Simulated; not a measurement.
**C3H9AlO: molecular dynamics (part 3 of 3)**

Continued. System: C3H9AlO, SMILES CO[CH](C)[AlH2]. Method: RKS BLYP/def2-SVP. The geometry comes from this level: PBE0-D4/def2-TZVP.

Geometry of the input (Å):
```
C  -1.5857  -0.5661  1.1184
O  -0.5766  -1.0039  0.2643
C  0.4646  -0.0431  0.1247
C  1.5865  -0.7032  -0.6624
Al -0.1270  1.5983  -0.8452
H  -1.2111  -0.3905  2.1377
H  -2.3597  -1.3338  1.1515
H  -2.0470  0.3719  0.7594
H  0.8551  0.2062  1.1267
H  2.4453  -0.0319  -0.7520
H  1.9229  -1.6174  -0.1635
H  1.2640  -0.9841  -1.6697
H  0.8174  2.8805  -0.8525
H  -1.4616  1.5881  -1.7086
```

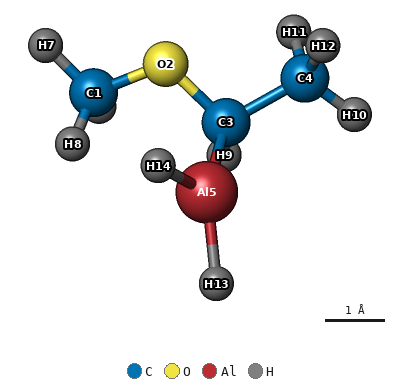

The geometry at step 25 of the log (ball-and-stick view, seen at a tilt; atoms are numbered from 1 in the order of the input).

**Trajectory as extended XYZ, continued**
```
14
Properties=species:S:1:pos:R:3:forces:R:3 step=19 time_fs=9.5 energy=-11890.76531 temperature=793.3
C    -1.5510   -0.5301    1.1044    1.0538   2.4492  -0.0504
O    -0.6143   -0.9167    0.1868    0.9808  -0.7560  -1.2373
C     0.4655    0.0082    0.0728    1.8188  -1.4535  -0.5077
C     1.6259   -0.7399   -0.6466   -0.7403   0.1633   1.2288
Al   -0.1483    1.5189   -0.7993   -1.5611   3.4893  -1.6482
H    -1.0487   -0.4402    2.0187    0.9824  -0.1107   2.7562
H    -2.2430   -1.3053    1.2121   -2.2890  -1.0666  -0.0924
H    -1.8182    0.5839    1.0105   -1.0103  -0.7707  -0.5716
H     0.9800    0.3437    0.9856   -0.3900  -0.2736   1.1978
H     2.5909   -0.2863   -0.4971    0.8276   1.0279  -0.4698
H     1.7657   -1.6262   -0.0621   -0.0298  -1.4692   0.6774
H     1.4188   -1.0894   -1.6340   -0.1305  -0.0436  -1.4624
H     0.3207    3.1327   -0.6455    0.1712  -0.8909   0.0728
H    -1.4665    1.5115   -1.7613    0.3161  -0.2950   0.1065
14
Properties=species:S:1:pos:R:3:forces:R:3 step=20 time_fs=10.0 energy=-11890.87919 temperature=866.6
C    -1.5470   -0.5247    1.1084    0.6336   1.7516  -0.3305
O    -0.6145   -0.9133    0.1808    0.8134  -0.7334  -1.1193
C     0.4697    0.0093    0.0703    1.6856  -1.5066  -0.6091
C     1.6289   -0.7432   -0.6441   -0.9326  -0.0289   1.1261
Al   -0.1499    1.5176   -0.7977   -1.7090   3.3738  -1.7473
H    -1.0492   -0.4574    2.0204    1.1184  -0.0466   2.9313
H    -2.2626   -1.2912    1.2137   -1.9378  -0.8322  -0.1740
H    -1.8334    0.5679    1.0095   -0.9414  -0.4248  -0.5326
H     0.9646    0.3397    0.9895   -0.2552  -0.2234   1.2749
H     2.5878   -0.2885   -0.5028    1.0366   1.0550  -0.3426
H     1.7463   -1.6349   -0.0573    0.0370  -1.3531   0.5892
H     1.4362   -1.0884   -1.6397   -0.1745  -0.0072  -1.3227
H     0.2925    3.1188   -0.6334    0.2295  -0.7309   0.0872
H    -1.4722    1.5017   -1.7704    0.3964  -0.2933   0.1695
14
Properties=species:S:1:pos:R:3:forces:R:3 step=21 time_fs=10.5 energy=-11891.02001 temperature=956.8
C    -1.5428   -0.5189    1.1124    0.2393   0.9037  -0.3328
O    -0.6145   -0.9099    0.1747    0.6246  -0.6995  -0.9774
C     0.4744    0.0101    0.0677    1.5760  -1.5233  -0.6453
C     1.6317   -0.7466   -0.6413   -1.0258  -0.3100   0.9923
Al   -0.1516    1.5165   -0.7962   -1.8395   3.2182  -1.8314
H    -1.0471   -0.4748    2.0292    1.0825  -0.0024   2.8008
H    -2.2868   -1.2791    1.2148   -1.4277  -0.4852  -0.2596
H    -1.8509    0.5508    1.0073   -0.8697  -0.0348  -0.4898
H     0.9486    0.3352    0.9965   -0.1505  -0.1921   1.2790
H     2.5873   -0.2882   -0.5093    1.1352   1.0215  -0.2249
H     1.7270   -1.6468   -0.0512    0.1056  -1.1223   0.4226
H     1.4531   -1.0874   -1.6485   -0.2026   0.0603  -1.0634
H     0.2648    3.1031   -0.6210    0.2882  -0.5448   0.1062
H    -1.4771    1.4912   -1.7791    0.4644  -0.2893   0.2237
14
Properties=species:S:1:pos:R:3:forces:R:3 step=22 time_fs=11.0 energy=-11891.16335 temperature=1048.4
C    -1.5386   -0.5129    1.1164   -0.0708  -0.0033  -0.0829
O    -0.6145   -0.9066    0.1684    0.4185  -0.6544  -0.8138
C     0.4793    0.0107    0.0650    1.4935  -1.5021  -0.6021
C     1.6343   -0.7500   -0.6384   -1.0038  -0.6274   0.8391
Al   -0.1535    1.5157   -0.7949   -1.9524   3.0229  -1.8996
H    -1.0423   -0.4922    2.0446    0.8858   0.0421   2.3791
H    -2.3144   -1.2682    1.2154   -0.8303  -0.1077  -0.3351
H    -1.8705    0.5337    1.0038   -0.7958   0.3717  -0.4437
H     0.9322    0.3302    1.0065   -0.0790  -0.1824   1.1980
H     2.5895   -0.2855   -0.5164    1.1084   0.9218  -0.1206
H     1.7079   -1.6614   -0.0440    0.1823  -0.8106   0.2021
H     1.4696   -1.0862   -1.6599   -0.2230   0.1460  -0.7191
H     0.2378    3.0861   -0.6084    0.3465  -0.3334   0.1302
H    -1.4808    1.4801   -1.7873    0.5202  -0.2831   0.2683
14
Properties=species:S:1:pos:R:3:forces:R:3 step=23 time_fs=11.5 energy=-11891.28004 temperature=1123.2
C    -1.5344   -0.5070    1.1203   -0.2838  -0.8762   0.3306
O    -0.6144   -0.9034    0.1620    0.2006  -0.5996  -0.6314
C     0.4846    0.0109    0.0622    1.4347  -1.4454  -0.4753
C     1.6367   -0.7536   -0.6353   -0.8681  -0.9295   0.6763
Al   -0.1556    1.5152   -0.7938   -2.0472   2.7901  -1.9517
H    -1.0354   -0.5095    2.0658    0.5773   0.1045   1.7465
H    -2.3440   -1.2575    1.2151   -0.2166   0.2334  -0.3911
H    -1.8919    0.5174    0.9994   -0.7145   0.7530  -0.3930
H     0.9156    0.3248    1.0193   -0.0372  -0.1931   1.0304
H     2.5943   -0.2805   -0.5237    0.9615   0.7597  -0.0299
H     1.6892   -1.6780   -0.0364    0.2695  -0.4588  -0.0432
H     1.4856   -1.0847   -1.6730   -0.2429   0.2358  -0.3309
H     0.2116    3.0683   -0.5955    0.4030  -0.0993   0.1598
H    -1.4832    1.4682   -1.7948    0.5638  -0.2747   0.3029
14
Properties=species:S:1:pos:R:3:forces:R:3 step=24 time_fs=12.0 energy=-11891.34700 temperature=1166.5
C    -1.5303   -0.5012    1.1243   -0.4266  -1.6298   0.7928
O    -0.6143   -0.9004    0.1555   -0.0225  -0.5374  -0.4346
C     0.4901    0.0109    0.0593    1.3907  -1.3597  -0.2727
C     1.6390   -0.7573   -0.6320   -0.6382  -1.1779   0.5112
Al   -0.1579    1.5149   -0.7929   -2.1232   2.5242  -1.9876
H    -1.0271   -0.5265    2.0911    0.2214   0.1917   1.0143
H    -2.3741   -1.2463    1.2140    0.3590   0.4981  -0.4231
H    -1.9151    0.5030    0.9940   -0.6140   1.0608  -0.3344
H     0.8990    0.3189    1.0347   -0.0160  -0.2192   0.7862
H     2.6015   -0.2737   -0.5312    0.7185   0.5480   0.0501
H     1.6712   -1.6956   -0.0289    0.3661  -0.1051  -0.2860
H     1.5009   -1.0827   -1.6869   -0.2670   0.3178   0.0621
H     0.1864    3.0503   -0.5822    0.4562   0.1527   0.1947
H    -1.4843    1.4557   -1.8017    0.5954  -0.2641   0.3271
14
Properties=species:S:1:pos:R:3:forces:R:3 step=25 time_fs=12.5 energy=-11891.35424 temperature=1171.9
C    -1.5262   -0.4957    1.1285   -0.5438  -2.1980   1.2030
O    -0.6141   -0.8974    0.1489   -0.2435  -0.4709  -0.2286
C     0.4959    0.0106    0.0563    1.3493  -1.2538  -0.0119
C     1.6411   -0.7613   -0.6287   -0.3455  -1.3525   0.3489
Al   -0.1603    1.5149   -0.7921   -2.1789   2.2329  -2.0072
H    -1.0183   -0.5431    2.1189   -0.1253   0.2992   0.2840
H    -2.4034   -1.2338    1.2118    0.8634   0.6715  -0.4314
H    -1.9398    0.4911    0.9877   -0.4780   1.2525  -0.2633
H     0.8823    0.3125    1.0519   -0.0038  -0.2534   0.4855
H     2.6103   -0.2657   -0.5385    0.4155   0.3050   0.1231
H     1.6540   -1.7135   -0.0220    0.4682   0.2208  -0.5058
H     1.5157   -1.0798   -1.7006   -0.2970   0.3833   0.4286
H     0.1623    3.0327   -0.5685    0.5041   0.4148   0.2345
H    -1.4840    1.4425   -1.8077    0.6152  -0.2514   0.3407
14
Properties=species:S:1:pos:R:3:forces:R:3 step=26 time_fs=13.0 energy=-11891.30548 temperature=1141.6
C    -1.5223   -0.4907    1.1329   -0.6763  -2.5457   1.4969
O    -0.6140   -0.8944    0.1423   -0.4552  -0.4032  -0.0196
C     0.5020    0.0100    0.0533    1.2987  -1.1369   0.2835
C     1.6431   -0.7656   -0.6253   -0.0253  -1.4491   0.1933
Al   -0.1630    1.5150   -0.7915   -2.2126   1.9269  -2.0102
H    -1.0098   -0.5589    2.1474   -0.4266   0.4162  -0.3752
H    -2.4306   -1.2198    1.2086    1.2813   0.7558  -0.4186
H    -1.9656    0.4822    0.9809   -0.2921   1.3056  -0.1754
H     0.8655    0.3055    1.0703    0.0107  -0.2877   0.1539
H     2.6202   -0.2568   -0.5455    0.0914   0.0511   0.1924
H     1.6380   -1.7309   -0.0164    0.5710   0.4995  -0.6895
H     1.5297   -1.0761   -1.7133   -0.3329   0.4278   0.7469
H     0.1393    3.0160   -0.5541    0.5442   0.6761   0.2778
H    -1.4822    1.4287   -1.8129    0.6236  -0.2366   0.3437
14
Properties=species:S:1:pos:R:3:forces:R:3 step=27 time_fs=13.5 energy=-11891.21418 temperature=1084.1
C    -1.5185   -0.4862    1.1376   -0.8469  -2.6749   1.6489
O    -0.6140   -0.8916    0.1356   -0.6519  -0.3368   0.1864
C     0.5084    0.0092    0.0504    1.2299  -1.0172   0.5892
C     1.6451   -0.7701   -0.6218    0.2904  -1.4735   0.0477
Al   -0.1658    1.5154   -0.7911   -2.2219   1.6200  -1.9956
H    -1.0023   -0.5738    2.1749   -0.6663   0.5315  -0.9286
H    -2.4547   -1.2039    1.2043    1.6094   0.7619  -0.3889
H    -1.9921    0.4764    0.9736   -0.0506   1.2260  -0.0692
H     0.8488    0.2978    1.0890    0.0361  -0.3153  -0.1827
H     2.6302   -0.2479   -0.5520   -0.2194  -0.1953   0.2602
H     1.6233   -1.7471   -0.0124    0.6698   0.7208  -0.8301
H     1.5430   -1.0713   -1.7243   -0.3731   0.4496   1.0040
H     0.1177    3.0009   -0.5391    0.5741   0.9230   0.3226
H    -1.4790    1.4144   -1.8173    0.6205  -0.2198   0.3361
14
Properties=species:S:1:pos:R:3:forces:R:3 step=28 time_fs=14.0 energy=-11891.09857 temperature=1010.9
C    -1.5148   -0.4823    1.1426   -1.0565  -2.6195   1.6627
O    -0.6141   -0.8887    0.1291   -0.8293  -0.2737   0.3838
C     0.5150    0.0082    0.0476    1.1375  -0.9006   0.8837
C     1.6472   -0.7749   -0.6184    0.5775  -1.4353  -0.0849
Al   -0.1689    1.5159   -0.7909   -2.2047   1.3284  -1.9617
H    -0.9964   -0.5874    2.2003   -0.8424   0.6366  -1.3673
H    -2.4751   -1.1862    1.1992    1.8506   0.7033  -0.3464
H    -2.0188    0.4735    0.9662    0.2391   1.0446   0.0531
H     0.8322    0.2893    1.1074    0.0773  -0.3314  -0.5016
H     2.6398   -0.2394   -0.5580   -0.4919  -0.4204   0.3269
H     1.6102   -1.7616   -0.0104    0.7608   0.8803  -0.9256
H     1.5553   -1.0655   -1.7328   -0.4158   0.4491   1.1935
H     0.0974    2.9881   -0.5233    0.5916   1.1397   0.3657
H    -1.4742    1.3995   -1.8209    0.6062  -0.2012   0.3181
14
Properties=species:S:1:pos:R:3:forces:R:3 step=29 time_fs=14.5 energy=-11890.97780 temperature=934.3
C    -1.5114   -0.4788    1.1480   -1.2875  -2.4303   1.5582
O    -0.6143   -0.8859    0.1225   -0.9849  -0.2148   0.5683
C     0.5218    0.0070    0.0450    1.0201  -0.7909   1.1508
C     1.6494   -0.7801   -0.6149    0.8203  -1.3440  -0.2012
Al   -0.1721    1.5165   -0.7909   -2.1593   1.0686  -1.9063
H    -0.9926   -0.5995    2.2224   -0.9601   0.7264  -1.6964
H    -2.4909   -1.1668    1.1932    2.0095   0.5924  -0.2949
H    -2.0449    0.4732    0.9589    0.5582   0.8061   0.1854
H     0.8158    0.2800    1.1245    0.1360  -0.3335  -0.7858
H     2.6482   -0.2319   -0.5631   -0.7100  -0.6147   0.3921
H     1.5990   -1.7740   -0.0106    0.8411   0.9773  -0.9761
H     1.5667   -1.0585   -1.7385   -0.4591   0.4280   1.3127
H     0.0786    2.9779   -0.5067    0.5950   1.3104   0.4033
H    -1.4680    1.3842   -1.8238    0.5807  -0.1811   0.2900
14
Properties=species:S:1:pos:R:3:forces:R:3 step=30 time_fs=15.0 energy=-11890.86940 temperature=865.5
C    -1.5082   -0.4759    1.1537   -1.5128  -2.1586   1.3609
O    -0.6146   -0.8832    0.1161   -1.1175  -0.1604   0.7365
C     0.5288    0.0056    0.0426    0.8791  -0.6903   1.3795
C     1.6518   -0.7855   -0.6115    1.0107  -1.2067  -0.2983
Al   -0.1755    1.5171   -0.7910   -2.0846   0.8554  -1.8269
H    -0.9910   -0.6098    2.2404   -1.0269   0.7984  -1.9258
H    -2.5020   -1.1461    1.1865    2.0894   0.4389  -0.2377
H    -2.0696    0.4747    0.9520    0.8825   0.5546   0.3197
H     0.7997    0.2700    1.1398    0.2109  -0.3208  -1.0236
H     2.6548   -0.2259   -0.5673   -0.8658  -0.7727   0.4549
H     1.5897   -1.7840   -0.0131    0.9086   1.0120  -0.9827
H     1.5770   -1.0506   -1.7411   -0.5013   0.3885   1.3610
H     0.0612    2.9709   -0.4890    0.5835   1.4215   0.4309
H    -1.4604    1.3684   -1.8259    0.5441  -0.1597   0.2519
```

**Summary**

- outcome: finished
- mean temperature over the second half: 938 K
- trajectory: 30 steps, 15 fs
- ensemble: nvt_nose_hoover
- temperature in the input: 1500 K
- time step: 0.5 fs
- potential energy (last step): −11890.8698 eV
- SCF solution under orbital rotations (last step): stable
- largest force (length of the vector) (last step): 2.966 eV/Å
- dipole moment (last step): 1.56 D
- hardware: 4 threads of INTEL XEON PLATINUM @ 2.30GHz, 23 GiB of memory available, shared host
- wall time: 20 s (CPU time 72 s)
- peak memory: 0.17 GiB

**Remarks**

So short a trajectory is not equilibrated. The mean temperature stays far from the 1500 K of the thermostat over the second half: the run isn't equilibrated.

Hardware: 4 threads of Intel Xeon Platinum 8581C. The machine was shared with other jobs. The program was a development build.
